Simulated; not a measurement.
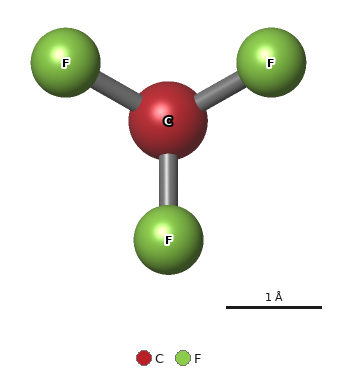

Fig. 1: The input geometry (ball-and-stick view, seen on its broad side).

CF3: geometry relaxation

- system: CF3, multiplicity 2
- method: wB97X-V/def2-SVP, UKS

Figures and captions count atoms from 1; the log counts them from 0 in places.

**Input**
```yaml
crystal:
  periodic: [false, false, false]
  atoms:
    - {symbol: C, position_ang: [-0.228340, 0.480800, -0.320510]}
    - {symbol: F, position_ang: [0.577960, 1.527090, -0.444820]}
    - {symbol: F, position_ang: [-1.434800, 0.896110, 0.043240]}
    - {symbol: F, position_ang: [-0.333720, -0.108340, -1.516660]}
basis:
  gaussian: {orbitals: def2-SVP}
magnetization: {spin_polarized: true, initial_magnetization: 1}
relax: {}
hamiltonian: {xc: {name: wB97X-V}}
```

Run on 1 thread of AMD EPYC (Zen 5), 64 GiB of memory available, shared host.

Launched with:
```bash
dft run input.yaml --threads 1 --pin off --max-ram 3480MiB --events-out events.jsonl --progress --plain --runs-dir runs
```

**Log**
```
The last accepted step is kept in runs//last_step.txt (removed where the run ends without a failure and the disk answers)
Functional definition: wB97X-V
  name "wB97X-V"
  parameter omega = 0.3/bohr
  parameter cx = 0.167
  parameter cx1 = 0.603
  parameter cx2 = 1.194
  parameter css0 = 0.556
  parameter css1 = -0.257
  parameter cos0 = 1.219
  parameter cos1 = -1.850
  parameter b = 6.0
  parameter c = 0.01
  exchange = spin_sum(e_x_unif_sr(omega)*poly(b97_u_x, 1 - cx, cx1, cx2)) + cx*exact_x_sr(omega) + exact_x_lr(omega)
  correlation = spin_sum(e_c_pw_same_spin*poly(b97_u_same, css0, css1))
      + integral(e_c_pw_opposite_spin*poly(b97_u_opposite, cos0, cos1)) + vv10(b, c)
590 factors; integrals over basis functions are off by at most 2.2e-4 eV
136 factors; integrals over basis functions are off by at most 5.1e-7 eV
mean field evaluation 1: about -9172.9429 eV, gradient 2.7e1 eV
mean field evaluation 2: about -9173.1285 eV, gradient 2.8e1 eV
mean field evaluation 4: about -9175.3620 eV, gradient 5.4e-1 eV
mean field evaluation 8: about -9175.3875 eV, gradient 4.6e-2 eV
mean field evaluation 16: about -9175.3875 eV, gradient 6.2e-5 eV
mean field -9175.38754010 eV, -337.1892727977 hartree, gradient 6.2e-5 eV, S^2 0.751655; 0 other end points of the search recorded, 0 dependent functions left out
the calculation of the forces begins
reference -9175.38753985 eV, -337.1892727884 hartree; 17, 16 occupied and 39, 40 virtual orbitals, 590 factors
relax step   1: F+E_penalty+E_count = -9175.38754010 eV  Δ(F+E_penalty+E_count) = +0.000e0 eV  max|allowed force component| = 1.826e0 eV/Å  Δτ_max = 0.0000 Å  (26 SCF iters, accepted)
these checks for a lower state are left out or cut short: starts, cluster_reference, orbital_swaps, neighbouring_geometries, increment
590 factors; integrals over basis functions are off by at most 2.2e-4 eV
136 factors; integrals over basis functions are off by at most 5.0e-7 eV
mean field -9175.45561975 eV, -337.1917746786 hartree, gradient 2.4e-5 eV, S^2 0.751584; 0 other end points of the search recorded, 0 dependent functions left out
the calculation of the forces begins
reference -9175.45561952 eV, -337.1917746700 hartree; 17, 16 occupied and 39, 40 virtual orbitals, 590 factors
relax step   2: F+E_penalty+E_count = -9175.45561975 eV  Δ(F+E_penalty+E_count) = -6.808e-2 eV  max|allowed force component| = 4.387e-1 eV/Å  Δτ_max = 0.0523 Å  (28 SCF iters, accepted)
these checks for a lower state are left out or cut short: starts, cluster_reference, orbital_swaps, neighbouring_geometries, increment
590 factors; integrals over basis functions are off by at most 2.3e-4 eV
136 factors; integrals over basis functions are off by at most 5.0e-7 eV
mean field -9175.46025541 eV, -337.1919450361 hartree, gradient 1.3e-5 eV, S^2 0.751569; 0 other end points of the search recorded, 0 dependent functions left out
the calculation of the forces begins
reference -9175.46025518 eV, -337.1919450276 hartree; 17, 16 occupied and 39, 40 virtual orbitals, 590 factors
relax step   3: F+E_penalty+E_count = -9175.46025541 eV  Δ(F+E_penalty+E_count) = -4.636e-3 eV  max|allowed force component| = 1.697e-1 eV/Å  Δτ_max = 0.0062 Å  (31 SCF iters, accepted)
these checks for a lower state are left out or cut short: starts, cluster_reference, orbital_swaps, neighbouring_geometries, increment
590 factors; integrals over basis functions are off by at most 2.3e-4 eV
136 factors; integrals over basis functions are off by at most 5.0e-7 eV
mean field evaluation 32: about -9175.4382 eV, gradient 1.7e-3 eV
mean field -9175.46022115 eV, -337.1919437768 hartree, gradient 1.3e-5 eV, S^2 0.751563; 0 other end points of the search recorded, 0 dependent functions left out
the calculation of the forces begins
reference -9175.46022092 eV, -337.1919437684 hartree; 17, 16 occupied and 39, 40 virtual orbitals, 590 factors
relax step   4: F+E_penalty+E_count = -9175.46022115 eV  Δ(F+E_penalty+E_count) = +3.427e-5 eV  max|allowed force component| = 1.667e-1 eV/Å  Δτ_max = 0.0058 Å  (31 SCF iters, rejected (line search))
these checks for a lower state are left out or cut short: starts, cluster_reference, orbital_swaps, neighbouring_geometries, increment
590 factors; integrals over basis functions are off by at most 2.3e-4 eV
136 factors; integrals over basis functions are off by at most 5.0e-7 eV
mean field -9175.46088660 eV, -337.1919682320 hartree, gradient 2.1e-5 eV, S^2 0.751561; 0 other end points of the search recorded, 0 dependent functions left out
the calculation of the forces begins
reference -9175.46088638 eV, -337.1919682236 hartree; 17, 16 occupied and 39, 40 virtual orbitals, 590 factors
relax step   5: F+E_penalty+E_count = -9175.46088660 eV  Δ(F+E_penalty+E_count) = -6.312e-4 eV  max|allowed force component| = 3.712e-3 eV/Å  Δτ_max = 0.0027 Å  (25 SCF iters, accepted)
```

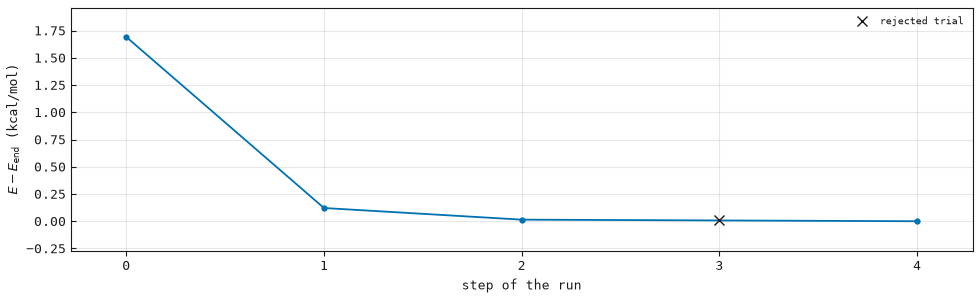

Fig. 2: Progress of the relaxation, step by step (the first geometry is step 0 here and step 1 in the log).

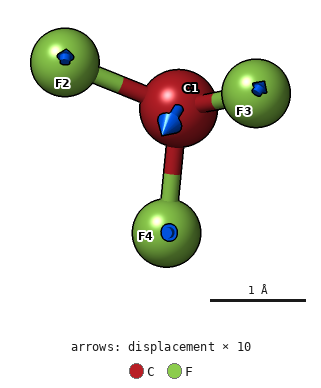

Fig. 3: The starting structure with the displacements as blue arrows, magnified 10 times (ball-and-stick view, seen at a tilt). The two geometries are laid on each other by the best rigid fit. Over 4 geometry steps the energy falls by 1.69 kcal/mol. The largest force component goes from 1.8 to 0.0037 eV/Å. The line search rejected the trial step at point 3 (counted from 0) and went back. The atom that moves furthest after the best rigid fit is C1 (0.051 Å). By element the largest moves are C 0.051 Å, F 0.020 Å. Distances before and after: C1–F4 1.338 → 1.316 Å, C1–F2 1.327 → 1.316 Å. Among the angles that change: F2–C1–F4 108.1° → 111.4°. (Atoms are counted from 1 in the order of the input.)

```
590 factors; integrals over basis functions are off by at most 2.3e-4 eV
136 factors; integrals over basis functions are off by at most 5.0e-7 eV
mean field -9175.46088660 eV, -337.1919682320 hartree, gradient 2.1e-5 eV, S^2 0.751561; 1 other end points of the search recorded, 0 dependent functions left out
the calculation of the forces begins
reference -9175.46088638 eV, -337.1919682236 hartree; 17, 16 occupied and 39, 40 virtual orbitals, 590 factors
Total energy: -9175.46088638 eV, -337.1919682236 hartree
Atom 0 at    -0.246295     0.507684    -0.359757 Å, force     0.000676     0.000720     0.003712 eV/Å
Atom 1 at     0.587292     1.523752    -0.429266 Å, force     0.001448    -0.001749    -0.003103 eV/Å
Atom 2 at    -1.433267     0.890329     0.060692 Å, force    -0.001404    -0.002649    -0.002418 eV/Å
Atom 3 at    -0.326630    -0.126105    -1.510419 Å, force    -0.000720     0.003677     0.001809 eV/Å
Dipole moment:     0.017139    -0.030292     0.031512 e Å
```

**Trajectory as extended XYZ (Å, eV, eV/Å), 5 frames, from step=1 to step=5**
```
4
Properties=species:S:1:pos:R:3:forces:R:3 step=1 energy=-9175.38754
C    -0.2283    0.4808   -0.3205   -0.7962   1.1256  -1.8257
F     0.5780    1.5271   -0.4448    0.0665  -0.5026   0.5205
F    -1.4348    0.8961    0.0432    0.4426  -0.3850   0.4295
F    -0.3337   -0.1083   -1.5167    0.2871  -0.2380   0.8757
4
Properties=species:S:1:pos:R:3:forces:R:3 step=2 energy=-9175.45562
C    -0.2472    0.5114   -0.3586   -0.0442  -0.0743  -0.2769
F     0.5945    1.5271   -0.4285   -0.2742  -0.2069  -0.0104
F    -1.4400    0.8893    0.0648    0.3078  -0.0246  -0.1515
F    -0.3262   -0.1321   -1.5165    0.0106   0.3058   0.4387
4
Properties=species:S:1:pos:R:3:forces:R:3 step=3 energy=-9175.46025
C    -0.2464    0.5092   -0.3583   -0.0189  -0.0500  -0.1418
F     0.5899    1.5245   -0.4296   -0.0849  -0.0544   0.0078
F    -1.4357    0.8895    0.0616    0.0947   0.0018  -0.0357
F    -0.3267   -0.1275   -1.5123    0.0090   0.1025   0.1697
4
Properties=species:S:1:pos:R:3:forces:R:3 step=4 energy=-9175.46022 accepted=F
C    -0.2446    0.5036   -0.3582   -0.0582   0.1667  -0.0252
F     0.5841    1.5243   -0.4295    0.0602  -0.0410   0.0165
F    -1.4313    0.8924    0.0592   -0.0148  -0.0645   0.0346
F    -0.3271   -0.1247   -1.5103    0.0128  -0.0612  -0.0258
4
Properties=species:S:1:pos:R:3:forces:R:3 step=5 energy=-9175.46089
C    -0.2463    0.5077   -0.3598    0.0007   0.0007   0.0037
F     0.5873    1.5238   -0.4293    0.0014  -0.0017  -0.0031
F    -1.4333    0.8903    0.0607   -0.0014  -0.0026  -0.0024
F    -0.3266   -0.1261   -1.5104   -0.0007   0.0037   0.0018
```

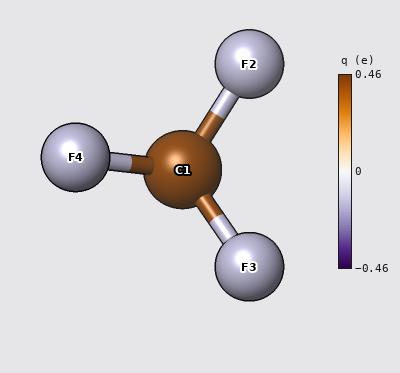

Fig. 4: Mulliken charges, as the colour of each atom (ball-and-stick view, seen at a tilt; atoms are numbered from 1 in the order of the input). By element: C +0.44 and F −0.15 e.

**Key numbers**

| quantity | value |
| --- | --- |
| outcome | converged |
| total energy | −337.191968 hartree |
| basis functions | 56 |
| largest force | 0.004 eV/Å |
| ⟨S²⟩ | 0.752 |
| SCF solution under orbital rotations | stable |
| dipole moment | 0.23 D |
| wall time | 15 s |
| peak memory | 0.21 GiB |
